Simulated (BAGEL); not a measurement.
**C3H3NO (SMILES O=C1CC=N1): PBE0/def2-SVP (density fitting with qzvpp-jkfit)**

Aim: the energy change on altering one bond length of C3H3NO at PBE0/def2-SVP (density fitting with qzvpp-jkfit), from 2 runs. 

The results are computed with BAGEL 1.2.2.

2 further runs of the same task are left out: 1 that didn't finish, 1 set aside as unsound or not needed.

**1. The structure to begin with**

C3H3NO has 8 atoms, charge 0, and is taken as a singlet. SMILES: `O=C1CC=N1`. The shape is that of a GFN2-xTB optimisation.

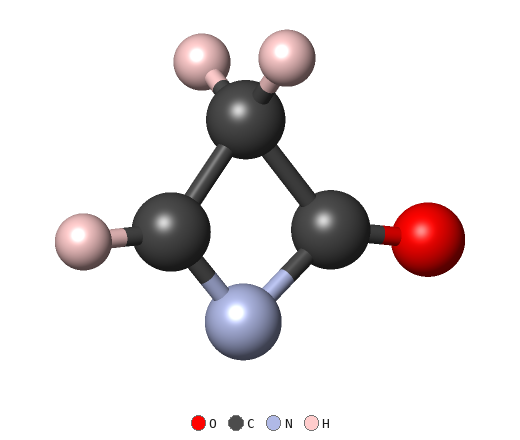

Viewed from a chosen angle; oxygen red, carbon dark grey, nitrogen light blue, hydrogen pink.

**2. A single-point energy at PBE0/def2-SVP (density fitting with qzvpp-jkfit)**

File input.json:

```json
{ "bagel": [

{
  "title": "molecule",
  "basis": "svp",
  "df_basis": "qzvpp-jkfit",
  "angstrom": true,
  "geometry": [
    { "atom": "O", "xyz": [   -1.310690,    1.755900,   -0.452100 ] },
    { "atom": "C", "xyz": [   -0.749400,    0.726560,   -0.295620 ] },
    { "atom": "C", "xyz": [    0.574920,    0.258930,    0.350810 ] },
    { "atom": "C", "xyz": [    0.031030,   -1.048240,   -0.142430 ] },
    { "atom": "N", "xyz": [   -1.068160,   -0.633920,   -0.668540 ] },
    { "atom": "H", "xyz": [    1.489090,    0.620860,   -0.117300 ] },
    { "atom": "H", "xyz": [    0.642230,    0.382030,    1.430850 ] },
    { "atom": "H", "xyz": [    0.390980,   -2.062120,   -0.105670 ] }
  ]
},
{ "title": "ks", "xc_func": "pbe0" },
{ "title": "print", "file": "orbitals.molden", "orbitals": true }

]}
```

Launch:

```
BAGEL_NUM_THREADS=1 BAGEL input.json > input.out
```

The program printed:

```text
* using 1 threads per process

  ===============================================================
  ===============================================================

  *** Geometry ***

  { "atom" : "O", "xyz" : [     -2.476845,      3.318170,     -0.854345 ] },
  { "atom" : "C", "xyz" : [     -1.416161,      1.372999,     -0.558641 ] },
  { "atom" : "C", "xyz" : [      1.086441,      0.489307,      0.662935 ] },
  { "atom" : "C", "xyz" : [      0.058638,     -1.980887,     -0.269154 ] },
  { "atom" : "N", "xyz" : [     -2.018530,     -1.197935,     -1.263358 ] },
  { "atom" : "H", "xyz" : [      2.813972,      1.173255,     -0.221665 ] },
  { "atom" : "H", "xyz" : [      1.213639,      0.721932,      2.703915 ] },
  { "atom" : "H", "xyz" : [      0.738845,     -3.896842,     -0.199687 ] },

  Number of auxiliary basis functions:      433

  Since a DF basis is specified, we compute 2- and 3-index integrals:
    o Being stored without compression. Storage requirement is 0.025 GB

  Number of basis functions:       85
  Number of electrons      :       36

    * METHOD: MOLECULE                             0.21

  *** Kohn-Sham DFT ***

    * Removing 16194 points whose weight is below 1.00e-10
    * Grid points: 103054

  === Nuclear Repulsion ===
   155.4231839265

       - DIIS with orbital gradients will be used.

  === KS iteration (pbe0 / svp) ===
      0       -209.43677995          0.14619712           0.33
      1       -185.54177152          0.20513608           0.30
      2       -198.65667316          0.17108417           0.30
      3       -233.33197950          0.13786977           0.32
      4       -242.06653935          0.07838759           0.31
      5       -245.07953332          0.02995834           0.31
      6       -244.94195093          0.03423393           0.32
      7       -245.50980175          0.01219105           0.33
      8       -245.57090440          0.00408863           0.33
      9       -245.57575474          0.00245360           0.32
     10       -245.57836675          0.00021461           0.31
     11       -245.57836738          0.00021254           0.31
     12       -245.57838761          0.00003766           0.31
     13       -245.57838792          0.00002802           0.31
     14       -245.57838825          0.00000706           0.30
     15       -245.57838827          0.00000219           0.31
     16       -245.57838827          0.00000088           0.31
     17       -245.57838827          0.00000041           0.31
     18       -245.57838827          0.00000017           0.32
     19       -245.57838827          0.00000005           0.30
     20       -245.57838827          0.00000002           0.31
     21       -245.57838827          0.00000001           0.32
     22       -245.57838827          0.00000000           0.31
    * SCF iteration converged.

    * Permanent dipole moment:
           (   -1.318778,     0.711503,    -0.608593) a.u.

    * METHOD: KS                                   7.77

    * METHOD: PRINT                                0.02

  ===============================================================
```

Run time: 8.4 s. Hardware: 1 thread of Arm Neoverse V1, shared host; peak memory 0.4 GiB.

**3. The distorted shape, same level**

File input.json:

```json
{ "bagel": [

{
  "title": "molecule",
  "basis": "svp",
  "df_basis": "qzvpp-jkfit",
  "angstrom": "true",
  "geometry": [
    { "atom": "O", "xyz": [   -1.391465,    1.608175,   -1.748195 ] },
    { "atom": "C", "xyz": [   -0.830175,    0.578835,   -1.591715 ] },
    { "atom": "C", "xyz": [    0.494145,    0.111205,   -0.945285 ] },
    { "atom": "C", "xyz": [   -0.049745,   -1.195965,   -1.438525 ] },
    { "atom": "N", "xyz": [   -1.148935,   -0.781645,   -1.964635 ] },
    { "atom": "H", "xyz": [    1.408315,    0.473135,   -1.413395 ] },
    { "atom": "H", "xyz": [    0.642230,    0.382030,    1.430850 ] },
    { "atom": "H", "xyz": [    0.310205,   -2.209845,   -1.401765 ] }
  ]
},
{ "title": "ks", "xc_func": "pbe0" },
{ "title": "print", "file": "orbitals.molden", "orbitals": "true" }

]}
```

Launch:

```
BAGEL_NUM_THREADS=1 BAGEL input.json > input.out
```

The program printed:

```text
* using 1 threads per process

  ===============================================================
  ===============================================================

  *** Geometry ***

  { "atom" : "O", "xyz" : [     -2.629488,      3.039010,     -3.303610 ] },
  { "atom" : "C", "xyz" : [     -1.568803,      1.093840,     -3.007905 ] },
  { "atom" : "C", "xyz" : [      0.933799,      0.210147,     -1.786330 ] },
  { "atom" : "C", "xyz" : [     -0.094004,     -2.260046,     -2.718418 ] },
  { "atom" : "N", "xyz" : [     -2.171172,     -1.477095,     -3.712622 ] },
  { "atom" : "H", "xyz" : [      2.661330,      0.894096,     -2.670929 ] },
  { "atom" : "H", "xyz" : [      1.213639,      0.721932,      2.703915 ] },
  { "atom" : "H", "xyz" : [      0.586202,     -4.176002,     -2.648952 ] },

  Number of auxiliary basis functions:      433

  Since a DF basis is specified, we compute 2- and 3-index integrals:
    o Being stored without compression. Storage requirement is 0.025 GB

  Number of basis functions:       85
  Number of electrons      :       36

    * METHOD: MOLECULE                             0.21

  *** Kohn-Sham DFT ***

    * Removing 15093 points whose weight is below 1.00e-10
    * Grid points: 104155

  === Nuclear Repulsion ===
   152.0288544294

       - DIIS with orbital gradients will be used.

  === KS iteration (pbe0 / svp) ===
      0       -209.87723331          0.14518799           0.36
      1       -186.77650072          0.19533946           0.33
      2       -199.81670745          0.16816283           0.33
      3       -238.59093289          0.11271370           0.32
      4       -242.16583239          0.07347457           0.32
      5       -244.41954764          0.03707820           0.33
      6       -245.05255095          0.02359656           0.33
      7       -245.39144262          0.00448061           0.32
      8       -245.37869541          0.00566741           0.32
      9       -245.40024637          0.00239229           0.31
     10       -245.40328450          0.00077744           0.31
     11       -245.40367687          0.00020028           0.31
     12       -245.40367883          0.00018449           0.32
     13       -245.40370137          0.00003402           0.31
     14       -245.40370158          0.00003167           0.31
     15       -245.40370231          0.00001022           0.32
     16       -245.40370240          0.00000360           0.33
     17       -245.40370241          0.00000334           0.32
     18       -245.40370241          0.00000250           0.32
     19       -245.40370241          0.00000058           0.33
     20       -245.40370241          0.00000017           0.32
     21       -245.40370241          0.00000023           0.33
     22       -245.40370241          0.00000004           0.33
     23       -245.40370241          0.00000002           0.32
     24       -245.40370241          0.00000001           0.32
    * SCF iteration converged.

    * Permanent dipole moment:
           (   -1.100472,     0.848283,    -0.102777) a.u.

    * METHOD: KS                                   8.64

    * METHOD: PRINT                                0.02

  ===============================================================
```

Run time: 9 s. Hardware: 1 thread of Arm Neoverse V1, shared host; peak memory 0.41 GiB.

**4. Results**

At PBE0/def2-SVP (density fitting with qzvpp-jkfit):

| quantity | value |
| --- | --- |
| first shape: total energy | -245.57839 Eh |
| first shape: dipole moment | 4.11 D |
| first shape: HOMO energy | -7.51 eV |
| first shape: LUMO energy | -1.83 eV |
| first shape: HOMO–LUMO gap | 5.67 eV |
| distorted shape: total energy | -245.40370 Eh |
| distorted shape: dipole moment | 3.54 D |
| distorted shape: HOMO energy | -7.53 eV |
| distorted shape: LUMO energy | -4.00 eV |
| distorted shape: HOMO–LUMO gap | 3.53 eV |
| energy change with the C3–H7 bond stretched from 1.089 to 2.396 Å | 4.753 eV |

One bond (distorted shape) is far stretched, which a spin-restricted single reference describes badly; a broken-symmetry solution may lie lower. With the C3–H7 bond stretched from 1.089 to 2.396 Å the energy rises by 4.75 eV (110 kcal/mol). The first shape isn't relaxed at this level, so the change isn't measured from a minimum. A restricted reference can't describe the breaking bond well at this length.
